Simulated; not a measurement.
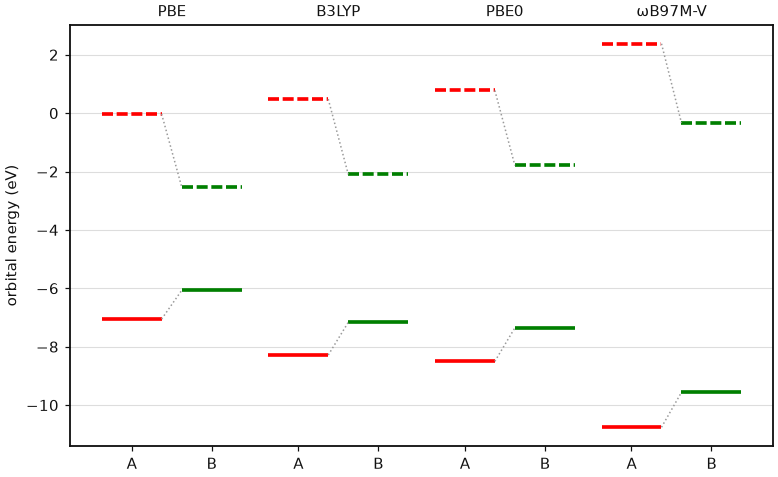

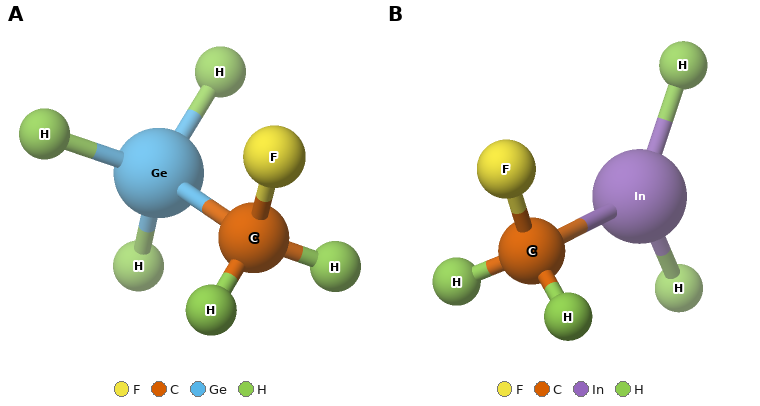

One change: A, CH₅FGe (SMILES F[CH2][GeH3]), becomes B, CH₄FIn (SMILES F[CH2][InH2]). GeH₃ on C is replaced by InH₂. HOMO (solid) and LUMO (dashed) computed in def2-TZVPP at PBE0-D4/def2-TZVP geometries, both minima by their frequencies, gas phase. Empty levels above zero depend strongly on the basis.

### What does the change do to HOMO and LUMO?

PBE: the HOMO rises by 0.98 eV, the LUMO falls by 2.49 eV, and the separation goes from 7.02 to 3.55 eV. B3LYP: the HOMO rises by 1.12 eV, the LUMO falls by 2.58 eV, and the separation goes from 8.77 to 5.07 eV. PBE0: the HOMO rises by 1.15 eV, the LUMO falls by 2.57 eV, and the separation goes from 9.28 to 5.56 eV. ωB97M-V: the HOMO rises by 1.20 eV, the LUMO falls by 2.71 eV, and the separation goes from 13.14 to 9.22 eV.

### Do the functionals agree on the effect?

They agree on the direction for both levels; the HOMO shift lies between 0.98 and 1.20 eV and the LUMO shift between −2.71 and −2.49 eV, while the separations themselves differ by up to 6.1 eV between functionals.

Known limits of this run: core potentials past krypton; spin-orbit coupling is left out, and with In it can shift these values.
